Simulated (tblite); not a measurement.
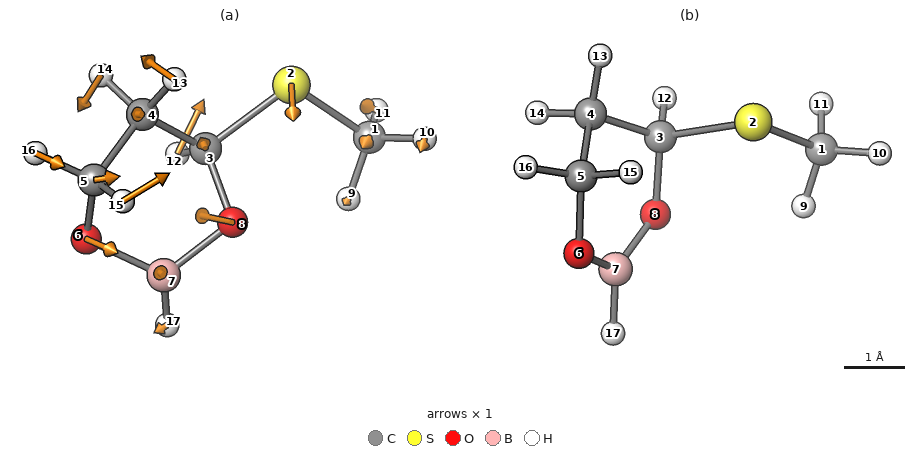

The structure of C₄H₉BO₂S before (left) and after (right) a relaxation, at one scale. The orange arrows give the displacements, at their true length.

A ball-and-stick model, seen at a tilt.

Computed with GFN2-xTB geometry optimisation, gas phase in tblite. 

### Describe what moved and what it gained.

The atom that moves furthest after the best rigid fit is O8 (1.32 Å). Largest moves by element: O 1.32 Å, H 1.06 Å, S 0.96 Å, C 0.49 Å, B 0.36 Å. Among the contacts that change: O6–B7 1.468 → 1.342 Å, B7–O8 1.473 → 1.364 Å, S2–C3 1.808 → 1.846 Å, C1–H9 1.119 → 1.086 Å. Among the angles between lasting bonds that change: C3–O8–B7 105.3° → 119.6°, C5–O6–B7 109.2° → 120.0°, C1–S2–C3 107.4° → 98.1°. Groups turn about C1–S2 by about 40°. Over 117 geometry steps the energy falls by 156.5 kJ/mol.

The GFN2-xTB geometry optimisation behind this (17 atoms in its input) took 0.61 s (wall time) on one thread of Arm Neoverse V2, with a peak memory of 0.18 GiB. The host was shared, so the time is rough.
